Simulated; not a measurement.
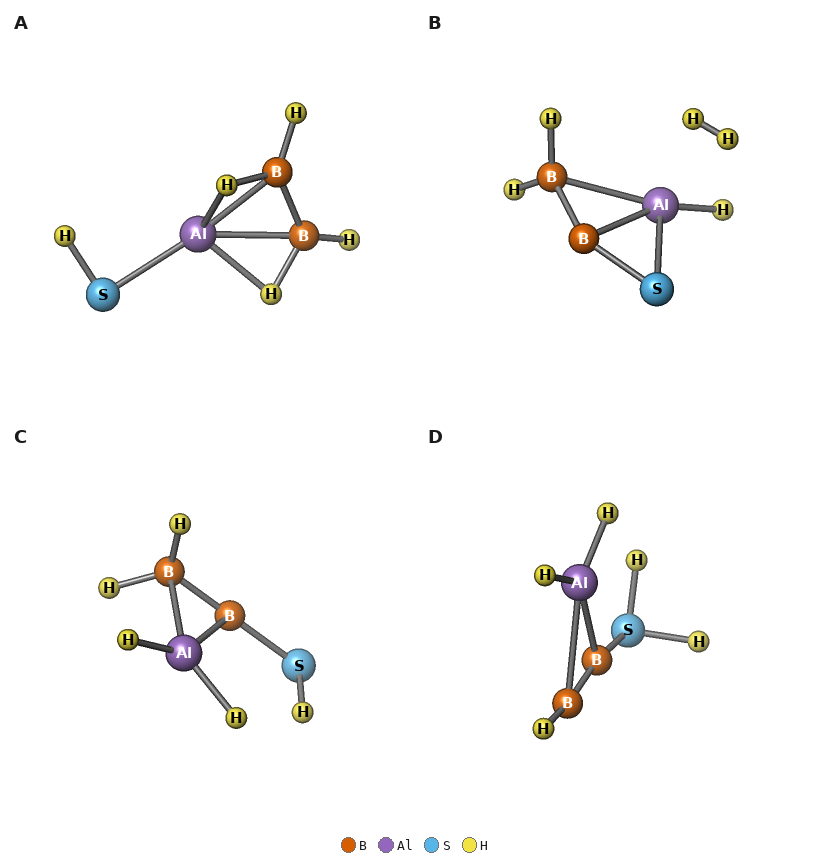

4 stationary structures of one formula. Geometries: PBE0-D4/def2-TZVP. Electronic energies: B3LYP-D4/def2-TZVPP, without zero-point energy. No frequency run is at hand to confirm each as a minimum. Each is one conformer, not always the lowest.

**Which structure is the most stable?**

A is lowest; B lies 71.9 kJ/mol above it, C lies 100.8 kJ/mol above it, D lies 303.7 kJ/mol above it.

Cost: 4 timed runs behind this (B3LYP-D4/def2-TZVPP; inputs of 9 atoms) took 4.5 to 5.5 s of wall time each, on 2 threads of Arm Neoverse V1. The hosts were shared, so the times are rough. The program was a development build.
